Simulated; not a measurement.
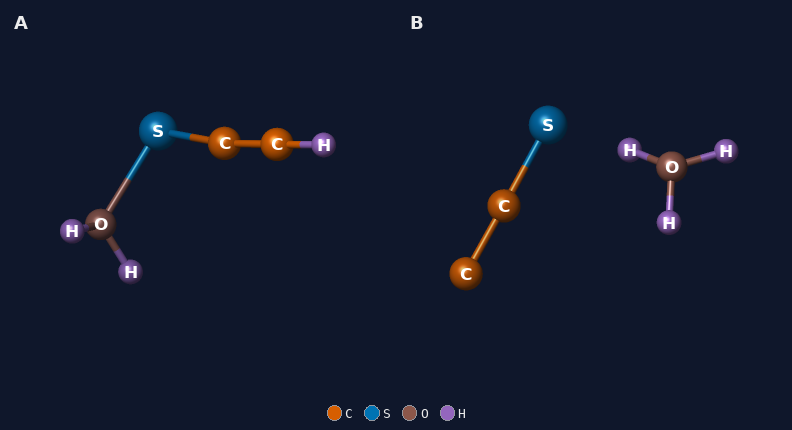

2 stationary structures of one formula. The species has charge +1 and is a spin singlet. Geometries: PBE0-D4/def2-TZVP. Electronic energies: PBE0-D4/def2-TZVPP, without zero-point energy. No frequency run is at hand to confirm each as a minimum. Each is one conformer, not always the lowest.

Which is lowest in energy, and by how much?

A is lowest (Cs); B lies 257.3 kJ/mol above it (C1).

Give E(B) − E(A) in kJ/mol at these levels too: ωB97M-V/def2-TZVPP; PBE0-D4/def2-TZVPP; PBE0-D4/def2-TZVP; RHF-CCSD(T) (frozen core)/def2-TZVPP; PBE-D4/def2-TZVPP; r2SCAN-D4/def2-TZVPP; B3LYP-D4/def2-TZVPP.

| level | E(B) − E(A) (kJ/mol) |
| --- | --- |
| ωB97M-V/def2-TZVPP | +250.1 |
| PBE0-D4/def2-TZVPP | +257.3 |
| PBE0-D4/def2-TZVP | +259.1 |
| RHF-CCSD(T) (frozen core)/def2-TZVPP | +228.3 |
| PBE-D4/def2-TZVPP | +253.6 |
| r2SCAN-D4/def2-TZVPP | +255.4 |
| B3LYP-D4/def2-TZVPP | +247.2 |

Timing: 14 timed runs behind this (inputs of 7 atoms) took 3.2 s to 2.4 min of wall time each (median 7.3 s), on 2 threads of Intel Xeon Platinum 8175M. The hosts were shared, so the times are rough. The program was a development build.
